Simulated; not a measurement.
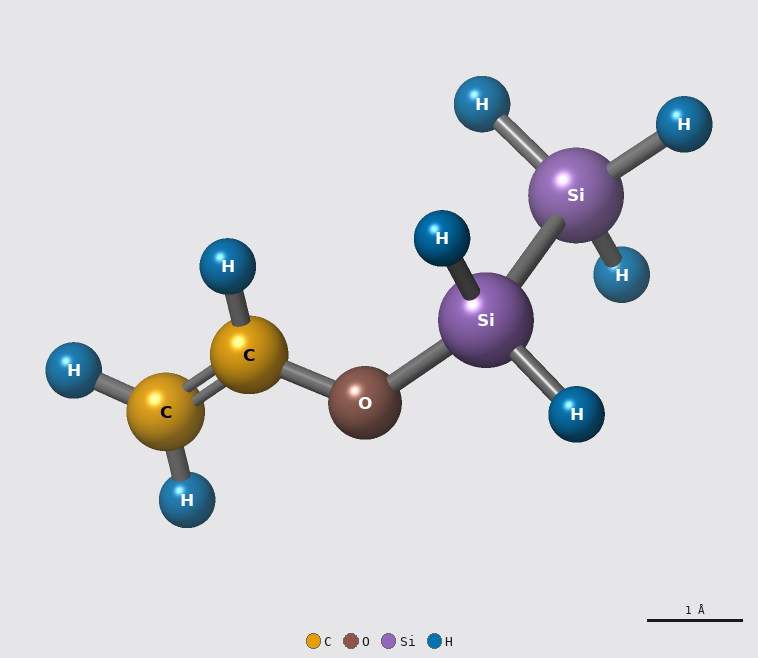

Rendered structure (ball-and-stick style). Multiple sticks mark multiple bonds (one Kekulé form).

Question: Count the atoms of each element.

Answer: C2H8OSi2, 13 atoms: 2 carbon, 8 hydrogen, 1 oxygen and 2 silicon.

Question: Give the symmetry (Schoenflies symbol).

Answer: C1.

Question: Does it have rings?

Answer: It has no ring.

The parts below concern this one geometry. Atoms keep their numbers from picture to picture. The geometry was computed by an optimisation with PBE0-D4/def2-TZVP.

Shape

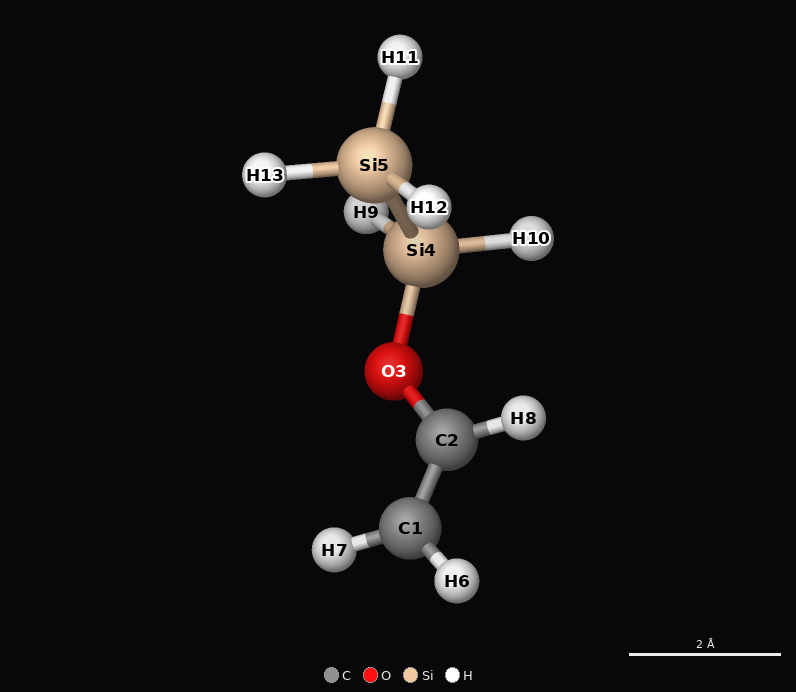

The atoms are numbered.

Estimate the angles C2–C1–H6, C2–C1–H7, C1–C2–O3, C1–C2–H8, O3–C2–H8, C2–O3–Si4, O3–Si4–Si5, O3–Si4–H9, O3–Si4–H10, Si5–Si4–H9, Si5–Si4–H10, Si4–Si5–H11, Si4–Si5–H12, Si4–Si5–H13.

```json
{"angle": "C2–C1–H6", "degrees": "119.6"}
{"angle": "C2–C1–H7", "degrees": "121.4"}
{"angle": "C1–C2–O3", "degrees": "122.8"}
{"angle": "C1–C2–H8", "degrees": "121.6"}
{"angle": "O3–C2–H8", "degrees": "115.5"}
{"angle": "C2–O3–Si4", "degrees": "124.5"}
{"angle": "O3–Si4–Si5", "degrees": "111.5"}
{"angle": "O3–Si4–H9", "degrees": "105.5"}
{"angle": "O3–Si4–H10", "degrees": "109.0"}
{"angle": "Si5–Si4–H9", "degrees": "111.5"}
{"angle": "Si5–Si4–H10", "degrees": "109.6"}
{"angle": "Si4–Si5–H11", "degrees": "109.2"}
{"angle": "Si4–Si5–H12", "degrees": "110.2"}
{"angle": "Si4–Si5–H13", "degrees": "110.8"}
```

Dipole moment

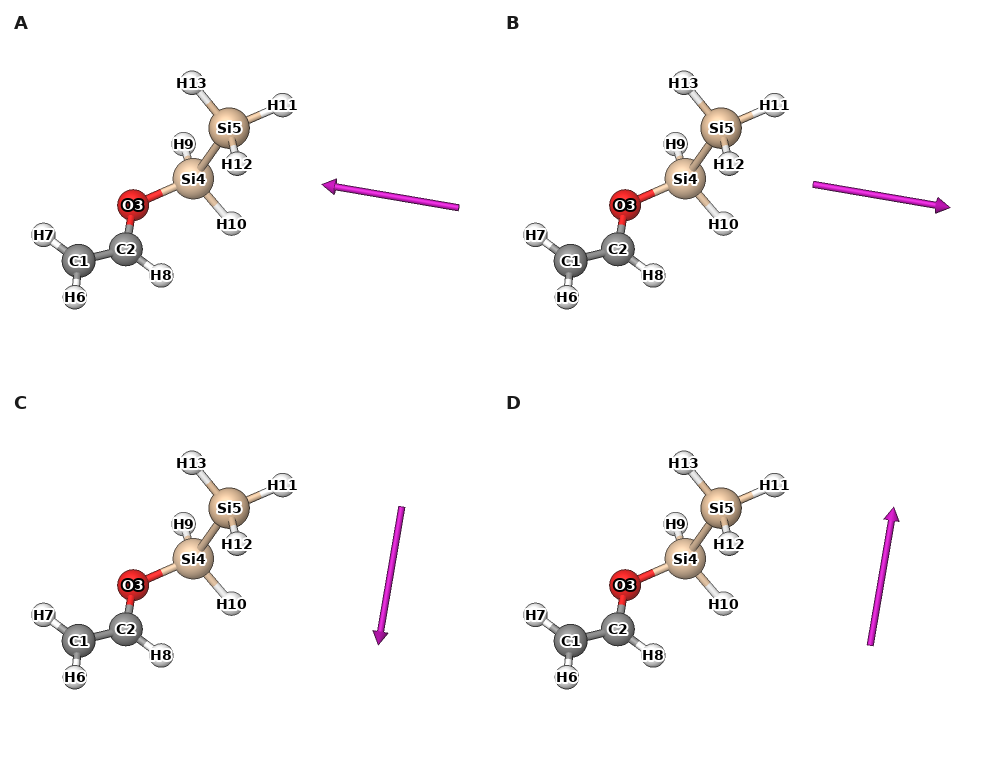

The same molecule four times, each with an arrow. Properties computed with RKS r2SCAN-D4/def2-TZVPP.

Question: Which arrow points along the dipole moment, from the negative to the positive end?

Answer: B. The dipole moment is 0.85 D; it points from the side of H7 to the side of H11 (the outermost atoms at the two ends).

Vibrations

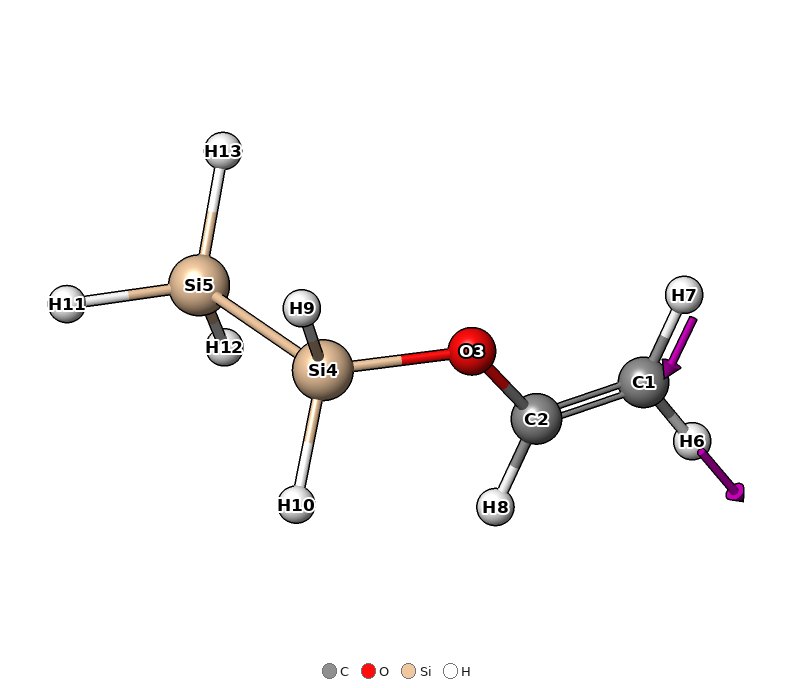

The arrows show one normal mode. Harmonic vibrations computed with RKS PBE0-D4/def2-TZVP at a stationary point of the same level.

Question: What kind of motion is it?

Answer: Mostly out-of-phase stretching of 2 C–H bonds.

Question: At what wavenumber does it lie?

Answer: 3280 cm⁻¹; it is mode 33 of 33 counted from the lowest.

Levels of theory compared

Program: an electronic-structure code.

At this fixed geometry, give HOMO energy (eV) at these levels: B3LYP-D4/def2-TZVPP; HSE06 (plane-wave form)-D4/def2-TZVPP; PBE0-D4/def2-QZVPP; PBE0-D4/def2-SVP; r2SCAN0-D4/def2-TZVPP; revPBE-D4/def2-TZVPP; ωB97M-V/def2-QZVPP; ωB97M-V/def2-TZVPP.

```json
{"level": "B3LYP-D4/def2-TZVPP", "HOMO energy (eV)": "−6.68"}
{"level": "HSE06 (plane-wave form)-D4/def2-TZVPP", "HOMO energy (eV)": "−6.49"}
{"level": "PBE0-D4/def2-QZVPP", "HOMO energy (eV)": "−6.91"}
{"level": "PBE0-D4/def2-SVP", "HOMO energy (eV)": "−6.80"}
{"level": "r2SCAN0-D4/def2-TZVPP", "HOMO energy (eV)": "−7.04"}
{"level": "revPBE-D4/def2-TZVPP", "HOMO energy (eV)": "−5.67"}
{"level": "ωB97M-V/def2-QZVPP", "HOMO energy (eV)": "−9.11"}
{"level": "ωB97M-V/def2-TZVPP", "HOMO energy (eV)": "−9.09"}
```

Timing: 11 timed runs behind this (inputs of 13 atoms) took 1.2 s to 3.8 min of wall time each (median 6.5 s), on 4 threads of Arm Neoverse V1. Among them: PBE0-D4/def2-SVP single point, 1.2 s; r2SCAN-D4/def2-TZVPP single point, 6 s; r2SCAN0-D4/def2-TZVPP single point, 6.5 s; PBE0-D4/def2-QZVPP single point, 12 s; wB97M-V/def2-QZVPP single point, 25 s; PBE0-D4/def2-TZVP vibrational analysis, 3.8 min. Launch command: `dft run in.yaml --threads 4 --pin off --events-out ev --progress --plain --max-ram 10444MiB`. The times give a sense of scale, and aren't a controlled comparison. The hosts were shared with other jobs. The program was a development build.
